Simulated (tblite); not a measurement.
# Geometry relaxation of C$_{4}$H$_{10}$BGa (part 3 of 4)

The same run, continued: C$_{4}$H$_{10}$BGa; GFN2-xTB geometry optimisation, gas phase (tblite 0.8.0). It belongs to a series of runs on one base structure; here: H on C replaced by BH2.

Geometry of the input (Å):
```
B  3.2752  0.2927  -0.0125
C  1.7765  -0.1845  0.0475
C  0.8883  0.6738  0.4910
Ga -0.9036  -0.0550  0.5086
C  -1.8996  1.4265  -0.5272
C  -1.6363  -1.7720  0.4826
H  3.5350  1.1681  -0.7701
H  4.1021  -0.5259  0.1786
H  1.5406  -1.2052  -0.2425
H  1.1615  1.6900  0.7869
H  -2.5311  0.8025  -1.1909
H  -1.3373  2.2169  -1.0352
H  -2.4330  1.7758  0.3851
H  -2.6361  -1.6283  0.8993
H  -1.1614  -2.6638  0.9339
H  -1.7483  -2.0026  -0.5875
```

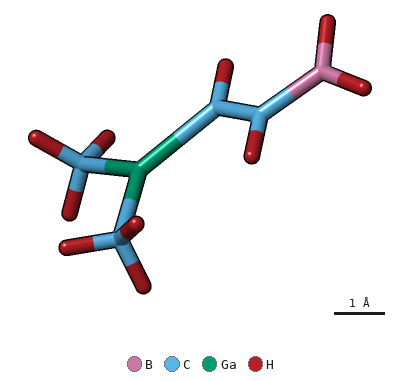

*The geometry at step 99 of the log (stick view, seen at a tilt).*

Trajectory as extended XYZ, continued:
```
16
Properties=species:S:1:pos:R:3:forces:R:3 step=78 energy=-435.13155
B     3.5048    0.0449    0.0909   -0.0190   0.0440  -0.0460
C     2.0004   -0.3027    0.0772    0.0360  -0.0430   0.0040
C     1.0135    0.6131    0.0410   -0.0460   0.0660   0.0160
Ga   -0.9704    0.1210    0.0217    0.0230  -0.0200  -0.0170
C    -2.3317    1.5816   -0.4488    0.0220  -0.0310  -0.0010
C    -1.5489   -1.8018    0.4281   -0.0170   0.0160  -0.0190
H     3.8403    1.1638    0.1953   -0.0120  -0.0590   0.0030
H     4.3070   -0.7981   -0.0218    0.0250  -0.0150   0.0160
H     1.6933   -1.3511    0.0781    0.0030   0.0070   0.0280
H     1.3106    1.6640    0.0210   -0.0010   0.0170   0.0050
H    -3.1092    1.1927   -1.1138    0.0030   0.0040   0.0220
H    -1.8478    2.4245   -0.9516   -0.0110   0.0020   0.0140
H    -2.8302    1.9672    0.4454   -0.0060   0.0050  -0.0110
H    -2.5166   -1.7948    0.9388   -0.0170  -0.0050  -0.0100
H    -0.8442   -2.3576    1.0517    0.0250   0.0420  -0.0150
H    -1.6786   -2.3577   -0.5057   -0.0060  -0.0290   0.0110
16
Properties=species:S:1:pos:R:3:forces:R:3 step=81 energy=-435.13336
B     3.5038    0.0340    0.0814   -0.0040  -0.0260   0.0230
C     1.9968   -0.3000    0.1020    0.0080   0.0130  -0.0180
C     1.0198    0.6276    0.0457    0.0170  -0.0130   0.0440
Ga   -0.9597    0.1311    0.0242   -0.0360   0.0000  -0.0130
C    -2.3403    1.5737   -0.4441    0.0030   0.0040   0.0010
C    -1.5391   -1.7926    0.4173   -0.0040   0.0340  -0.0220
H     3.8478    1.1493    0.1762    0.0160  -0.0290  -0.0160
H     4.2951   -0.8222   -0.0281    0.0050   0.0310  -0.0020
H     1.6830   -1.3464    0.1344   -0.0200   0.0340   0.0040
H     1.3282    1.6745    0.0073   -0.0070   0.0040  -0.0200
H    -3.1188    1.1767   -1.1020    0.0030  -0.0290  -0.0010
H    -1.8738    2.4225   -0.9530    0.0050   0.0100   0.0120
H    -2.8423    1.9576    0.4489    0.0130   0.0020   0.0100
H    -2.5120   -1.7894    0.9184    0.0040  -0.0110   0.0010
H    -0.8347   -2.3480    1.0419   -0.0070   0.0230  -0.0210
H    -1.6613   -2.3395   -0.5228    0.0040  -0.0460   0.0170
16
Properties=species:S:1:pos:R:3:forces:R:3 step=84 energy=-435.13475
B     3.5047    0.0273    0.0790    0.0230  -0.0080   0.0100
C     1.9981   -0.2998    0.1117   -0.0630   0.0590   0.0200
C     1.0221    0.6307    0.0594    0.0270  -0.0320   0.0070
Ga   -0.9607    0.1336    0.0157    0.0170   0.0330   0.0060
C    -2.3440    1.5727   -0.4463   -0.0240   0.0320   0.0050
C    -1.5375   -1.7861    0.4080   -0.0110  -0.0540  -0.0070
H     3.8536    1.1412    0.1592    0.0190   0.0040  -0.0070
H     4.2960   -0.8280   -0.0321   -0.0010   0.0040   0.0010
H     1.6798   -1.3433    0.1594   -0.0240   0.0030  -0.0170
H     1.3303    1.6781    0.0108   -0.0040  -0.0250  -0.0180
H    -3.1263    1.1730   -1.0995    0.0220  -0.0110   0.0060
H    -1.8861    2.4279   -0.9527    0.0010  -0.0080   0.0010
H    -2.8417    1.9518    0.4522    0.0160  -0.0110  -0.0010
H    -2.5099   -1.7884    0.9108    0.0090   0.0030   0.0000
H    -0.8294   -2.3340    1.0360   -0.0080   0.0290  -0.0070
H    -1.6566   -2.3478   -0.5238    0.0030  -0.0180   0.0020
16
Properties=species:S:1:pos:R:3:forces:R:3 step=87 energy=-435.13585
B     3.5059    0.0134    0.0881   -0.0130   0.0120   0.0020
C     1.9941   -0.2959    0.1294   -0.0090  -0.0010   0.0170
C     1.0261    0.6392    0.0461    0.0130   0.0030  -0.0080
Ga   -0.9576    0.1479    0.0047    0.0070  -0.0220   0.0080
C    -2.3574    1.5746   -0.4405    0.0210  -0.0170   0.0000
C    -1.5282   -1.7776    0.3951    0.0060  -0.0060  -0.0060
H     3.8689    1.1230    0.1745    0.0120  -0.0100  -0.0060
H     4.2865   -0.8490   -0.0419   -0.0080   0.0020   0.0060
H     1.6652   -1.3355    0.2017   -0.0080   0.0170  -0.0130
H     1.3420    1.6820   -0.0346   -0.0050  -0.0140  -0.0040
H    -3.1377    1.1588   -1.0854    0.0020   0.0110   0.0060
H    -1.9151    2.4346   -0.9514   -0.0180   0.0120   0.0070
H    -2.8471    1.9391    0.4673   -0.0060   0.0190  -0.0090
H    -2.4998   -1.7851    0.8987    0.0050   0.0010  -0.0080
H    -0.8149   -2.3116    1.0272    0.0080   0.0000   0.0200
H    -1.6384   -2.3489   -0.5315   -0.0070  -0.0080  -0.0090
16
Properties=species:S:1:pos:R:3:forces:R:3 step=90 energy=-435.13617
B     3.5043    0.0099    0.0932    0.0030  -0.0060   0.0090
C     1.9915   -0.2946    0.1342    0.0130  -0.0010  -0.0080
C     1.0276    0.6423    0.0344   -0.0140   0.0010  -0.0040
Ga   -0.9549    0.1493    0.0005   -0.0030  -0.0090  -0.0040
C    -2.3600    1.5733   -0.4367    0.0020   0.0050   0.0050
C    -1.5225   -1.7767    0.3913    0.0080  -0.0010   0.0020
H     3.8744    1.1163    0.1887    0.0020  -0.0030  -0.0080
H     4.2823   -0.8542   -0.0435   -0.0160   0.0010   0.0040
H     1.6565   -1.3315    0.2099    0.0030  -0.0010   0.0030
H     1.3463    1.6823   -0.0570    0.0000   0.0160   0.0020
H    -3.1418    1.1571   -1.0794    0.0010   0.0020   0.0010
H    -1.9243    2.4362   -0.9484   -0.0060   0.0080   0.0050
H    -2.8498    1.9376    0.4716    0.0050   0.0060  -0.0070
H    -2.4942   -1.7810    0.8948   -0.0010  -0.0040  -0.0070
H    -0.8097   -2.3069    1.0277    0.0000  -0.0060   0.0050
H    -1.6333   -2.3506   -0.5337    0.0020  -0.0070   0.0040
16
Properties=species:S:1:pos:R:3:forces:R:3 step=93 energy=-435.13628
B     3.5042    0.0095    0.0960   -0.0020   0.0020  -0.0070
C     1.9915   -0.2945    0.1345   -0.0080   0.0080  -0.0010
C     1.0270    0.6420    0.0328    0.0030   0.0040  -0.0040
Ga   -0.9553    0.1473   -0.0043    0.0020   0.0080  -0.0050
C    -2.3594    1.5741   -0.4375   -0.0060   0.0080  -0.0010
C    -1.5214   -1.7777    0.3902   -0.0010  -0.0060   0.0030
H     3.8755    1.1155    0.1889    0.0000   0.0000  -0.0010
H     4.2807   -0.8547   -0.0437   -0.0050  -0.0090   0.0080
H     1.6563   -1.3316    0.2102    0.0050   0.0020   0.0000
H     1.3451    1.6830   -0.0573   -0.0040  -0.0030   0.0010
H    -3.1434    1.1598   -1.0789    0.0030   0.0010   0.0030
H    -1.9275    2.4400   -0.9475    0.0050   0.0000   0.0010
H    -2.8467    1.9364    0.4728    0.0000   0.0020   0.0020
H    -2.4929   -1.7805    0.8940    0.0000  -0.0040  -0.0030
H    -0.8077   -2.3038    1.0293   -0.0040  -0.0070  -0.0010
H    -1.6334   -2.3561   -0.5319    0.0110  -0.0050   0.0060
16
Properties=species:S:1:pos:R:3:forces:R:3 step=96 energy=-435.13639
B     3.5037    0.0086    0.0966   -0.0070   0.0020  -0.0030
C     1.9905   -0.2926    0.1361   -0.0010  -0.0030  -0.0040
C     1.0266    0.6438    0.0301    0.0050   0.0010   0.0000
Ga   -0.9549    0.1485   -0.0063   -0.0100  -0.0020  -0.0010
C    -2.3601    1.5761   -0.4369    0.0060  -0.0080   0.0000
C    -1.5196   -1.7784    0.3897    0.0010   0.0110  -0.0030
H     3.8782    1.1135    0.1888    0.0020  -0.0010  -0.0030
H     4.2757   -0.8595   -0.0422    0.0060  -0.0070   0.0060
H     1.6563   -1.3299    0.2142   -0.0040   0.0090   0.0000
H     1.3452    1.6842   -0.0622   -0.0030   0.0020  -0.0010
H    -3.1435    1.1591   -1.0768   -0.0080   0.0020  -0.0030
H    -1.9320    2.4433   -0.9472    0.0110   0.0010  -0.0030
H    -2.8462    1.9361    0.4744   -0.0080   0.0050   0.0120
H    -2.4922   -1.7825    0.8912   -0.0010  -0.0010   0.0010
H    -0.8065   -2.3036    1.0298    0.0010  -0.0050   0.0070
H    -1.6288   -2.3577   -0.5318    0.0090  -0.0070  -0.0060
16
Properties=species:S:1:pos:R:3:forces:R:3 step=99 energy=-435.13649
B     3.5023    0.0057    0.0971    0.0060  -0.0020   0.0060
C     1.9886   -0.2902    0.1382    0.0060  -0.0040  -0.0060
C     1.0273    0.6477    0.0256   -0.0140   0.0040   0.0020
Ga   -0.9541    0.1504   -0.0081   -0.0010  -0.0010   0.0060
C    -2.3623    1.5762   -0.4345   -0.0040   0.0000   0.0040
C    -1.5150   -1.7777    0.3877    0.0000  -0.0090  -0.0010
H     3.8812    1.1088    0.1897    0.0030   0.0050  -0.0060
H     4.2713   -0.8656   -0.0399    0.0030  -0.0040   0.0030
H     1.6516   -1.3258    0.2222   -0.0080  -0.0030  -0.0010
H     1.3473    1.6870   -0.0715   -0.0010   0.0040  -0.0030
H    -3.1460    1.1574   -1.0733   -0.0030   0.0080  -0.0020
H    -1.9352    2.4439   -0.9455    0.0050  -0.0070  -0.0010
H    -2.8488    1.9367    0.4770    0.0020  -0.0030   0.0020
H    -2.4894   -1.7813    0.8859   -0.0020  -0.0020  -0.0010
H    -0.8054   -2.3053    1.0301    0.0020   0.0110   0.0080
H    -1.6211   -2.3589   -0.5332    0.0050   0.0020  -0.0090
16
Properties=species:S:1:pos:R:3:forces:R:3 step=102 energy=-435.13666
B     3.5016    0.0046    0.0964   -0.0010  -0.0030  -0.0020
C     1.9868   -0.2871    0.1353    0.0010  -0.0050   0.0110
C     1.0254    0.6513    0.0264   -0.0060   0.0150  -0.0020
Ga   -0.9552    0.1484   -0.0077    0.0080   0.0070   0.0090
C    -2.3619    1.5759   -0.4324   -0.0130   0.0100  -0.0060
C    -1.5127   -1.7808    0.3862   -0.0040  -0.0120   0.0030
H     3.8821    1.1077    0.1813    0.0060   0.0060  -0.0040
H     4.2690   -0.8697   -0.0323   -0.0010   0.0020   0.0060
H     1.6469   -1.3215    0.2220   -0.0010  -0.0140  -0.0100
H     1.3451    1.6911   -0.0702   -0.0050  -0.0080  -0.0050
H    -3.1468    1.1609   -1.0729    0.0060   0.0110   0.0050
H    -1.9293    2.4414   -0.9437   -0.0050  -0.0140   0.0070
H    -2.8486    1.9394    0.4782    0.0110  -0.0070  -0.0080
H    -2.4893   -1.7819    0.8809    0.0010  -0.0100  -0.0120
H    -0.8066   -2.3064    1.0344    0.0010   0.0130  -0.0010
H    -1.6141   -2.3642   -0.5343    0.0030   0.0100   0.0080
16
Properties=species:S:1:pos:R:3:forces:R:3 step=105 energy=-435.13689
B     3.5011    0.0037    0.0925   -0.0100  -0.0020  -0.0050
C     1.9848   -0.2824    0.1356   -0.0070  -0.0040   0.0130
C     1.0224    0.6563    0.0342    0.0140  -0.0100  -0.0090
Ga   -0.9566    0.1485    0.0013   -0.0040   0.0040   0.0000
C    -2.3610    1.5770   -0.4304    0.0010  -0.0060  -0.0030
C    -1.5117   -1.7847    0.3852    0.0030   0.0170   0.0030
H     3.8877    1.1066    0.1583    0.0000  -0.0070  -0.0030
H     4.2629   -0.8782   -0.0205    0.0000   0.0140   0.0070
H     1.6441   -1.3167    0.2239    0.0010  -0.0050  -0.0070
H     1.3401    1.6961   -0.0657    0.0010   0.0020   0.0000
H    -3.1442    1.1624   -1.0720   -0.0100  -0.0010  -0.0020
H    -1.9255    2.4391   -0.9438    0.0050   0.0010   0.0060
H    -2.8490    1.9439    0.4775    0.0030   0.0010   0.0030
H    -2.4925   -1.7911    0.8708   -0.0060  -0.0100  -0.0100
H    -0.8088   -2.3070    1.0391    0.0050   0.0020  -0.0020
H    -1.6015   -2.3646   -0.5385    0.0050   0.0030   0.0100
16
Properties=species:S:1:pos:R:3:forces:R:3 step=109 energy=-435.13711
B     3.4986    0.0027    0.0909    0.0060   0.0010   0.0050
C     1.9820   -0.2807    0.1374   -0.0020   0.0060  -0.0130
C     1.0206    0.6588    0.0343   -0.0040  -0.0090   0.0010
Ga   -0.9585    0.1488    0.0034    0.0030  -0.0010  -0.0050
C    -2.3612    1.5773   -0.4295   -0.0020   0.0020   0.0040
C    -1.5092   -1.7853    0.3852    0.0000  -0.0060   0.0010
H     3.8910    1.1043    0.1431   -0.0160  -0.0040  -0.0020
H     4.2595   -0.8812   -0.0093   -0.0010   0.0030   0.0030
H     1.6398   -1.3150    0.2221    0.0020  -0.0010   0.0040
H     1.3362    1.6997   -0.0636    0.0110  -0.0110   0.0000
H    -3.1466    1.1671   -1.0714   -0.0020   0.0030   0.0030
H    -1.9201    2.4376   -0.9413   -0.0030   0.0030   0.0010
H    -2.8466    1.9463    0.4792    0.0010   0.0000  -0.0040
H    -2.4947   -1.7985    0.8609   -0.0020   0.0000   0.0050
H    -0.8087   -2.3050    1.0440   -0.0030   0.0090   0.0030
H    -1.5897   -2.3678   -0.5377    0.0130   0.0060  -0.0070
16
Properties=species:S:1:pos:R:3:forces:R:3 step=112 energy=-435.13729
B     3.4964    0.0021    0.0943   -0.0130  -0.0030   0.0010
C     1.9788   -0.2803    0.1318    0.0050  -0.0120  -0.0090
C     1.0176    0.6589    0.0252    0.0100   0.0070   0.0040
Ga   -0.9606    0.1460   -0.0057   -0.0040  -0.0050   0.0050
C    -2.3619    1.5788   -0.4288    0.0000   0.0090  -0.0070
C    -1.5065   -1.7884    0.3858   -0.0040   0.0030  -0.0050
H     3.8884    1.1035    0.1447   -0.0120   0.0050  -0.0010
H     4.2574   -0.8824    0.0021    0.0010   0.0010   0.0040
H     1.6360   -1.3149    0.2146    0.0060   0.0080   0.0000
H     1.3345    1.7002   -0.0688    0.0000  -0.0240  -0.0030
H    -3.1534    1.1791   -1.0707    0.0130   0.0060   0.0140
H    -1.9150    2.4393   -0.9366   -0.0150  -0.0050   0.0050
H    -2.8402    1.9458    0.4846   -0.0010  -0.0010  -0.0090
H    -2.4949   -1.8024    0.8565    0.0130  -0.0030  -0.0050
H    -0.8064   -2.2986    1.0524   -0.0070   0.0060   0.0020
H    -1.5778   -2.3777   -0.5337    0.0090   0.0070   0.0040
16
Properties=species:S:1:pos:R:3:forces:R:3 step=115 energy=-435.13770
B     3.4920   -0.0069    0.1003   -0.0140  -0.0030  -0.0040
C     1.9729   -0.2797    0.1315    0.0050  -0.0190   0.0020
C     1.0157    0.6614    0.0075    0.0050  -0.0040   0.0020
Ga   -0.9638    0.1513   -0.0137   -0.0080   0.0010   0.0050
C    -2.3707    1.5832   -0.4241    0.0120   0.0010   0.0000
C    -1.4950   -1.7859    0.3829    0.0010   0.0040  -0.0060
H     3.8916    1.0919    0.1419   -0.0090   0.0100  -0.0020
H     4.2460   -0.8986    0.0224    0.0090   0.0010   0.0040
H     1.6264   -1.3115    0.2293   -0.0030   0.0000  -0.0020
H     1.3385    1.6986   -0.1017   -0.0020  -0.0010  -0.0040
H    -3.1699    1.1911   -1.0596    0.0060  -0.0140   0.0010
H    -1.9287    2.4466   -0.9296   -0.0010   0.0130  -0.0050
H    -2.8382    1.9439    0.4967   -0.0120   0.0100   0.0120
H    -2.4914   -1.8179    0.8355    0.0140   0.0050  -0.0190
H    -0.7986   -2.2803    1.0649    0.0000   0.0000   0.0040
H    -1.5344   -2.3783   -0.5366   -0.0020  -0.0040   0.0110
16
Properties=species:S:1:pos:R:3:forces:R:3 step=118 energy=-435.13797
B     3.4880   -0.0167    0.1003    0.0140   0.0020  -0.0040
C     1.9679   -0.2782    0.1387   -0.0020   0.0010   0.0000
C     1.0159    0.6663    0.0031   -0.0170  -0.0020   0.0020
Ga   -0.9652    0.1590   -0.0097    0.0130   0.0120  -0.0020
C    -2.3771    1.5856   -0.4178   -0.0050   0.0080   0.0130
C    -1.4833   -1.7814    0.3774    0.0070  -0.0170   0.0010
H     3.8961    1.0797    0.1214   -0.0130   0.0090  -0.0020
H     4.2365   -0.9145    0.0378    0.0030   0.0030   0.0040
H     1.6144   -1.3050    0.2527   -0.0080  -0.0310  -0.0010
H     1.3417    1.7003   -0.1223    0.0080   0.0060  -0.0030
H    -3.1773    1.1883   -1.0490    0.0100  -0.0120  -0.0020
H    -1.9414    2.4504   -0.9262    0.0010   0.0110  -0.0090
H    -2.8438    1.9464    0.5037   -0.0060   0.0060   0.0080
H    -2.4870   -1.8284    0.8099   -0.0110   0.0120  -0.0070
H    -0.7951   -2.2709    1.0712    0.0030   0.0050   0.0050
H    -1.4980   -2.3721   -0.5435    0.0010  -0.0120  -0.0040
16
Properties=species:S:1:pos:R:3:forces:R:3 step=121 energy=-435.13869
B     3.4750   -0.0320    0.1004    0.0070   0.0090  -0.0050
C     1.9532   -0.2814    0.1367   -0.0020  -0.0160  -0.0010
C     1.0090    0.6692   -0.0093   -0.0090   0.0210  -0.0090
Ga   -0.9718    0.1669   -0.0098    0.0190   0.0150   0.0020
C    -2.3840    1.5972   -0.4033   -0.0170   0.0180   0.0130
C    -1.4594   -1.7823    0.3701   -0.0030  -0.0010  -0.0100
H     3.8808    1.0647    0.0665    0.0140   0.0100  -0.0010
H     4.2225   -0.9332    0.0962   -0.0070   0.0130   0.0040
H     1.5886   -1.3022    0.2661   -0.0010  -0.0450   0.0030
H     1.3435    1.6986   -0.1499    0.0060   0.0050   0.0020
H    -3.1889    1.1998   -1.0301    0.0280   0.0150   0.0090
H    -1.9464    2.4616   -0.9133   -0.0210  -0.0190  -0.0030
H    -2.8444    1.9601    0.5215    0.0030  -0.0080  -0.0130
H    -2.4829   -1.8540    0.7480   -0.0150   0.0050   0.0190
H    -0.7921   -2.2442    1.1025   -0.0170   0.0020   0.0040
H    -1.4104   -2.3800   -0.5446    0.0150  -0.0240  -0.0140
```

Run time: the GFN2-xTB geometry optimisation behind this (16 atoms in its input) took 2.5 s of wall time on one thread of Intel Xeon at 2.5 GHz, with a peak memory of 0.18 GiB. The host was shared with other jobs, which can slow a run.
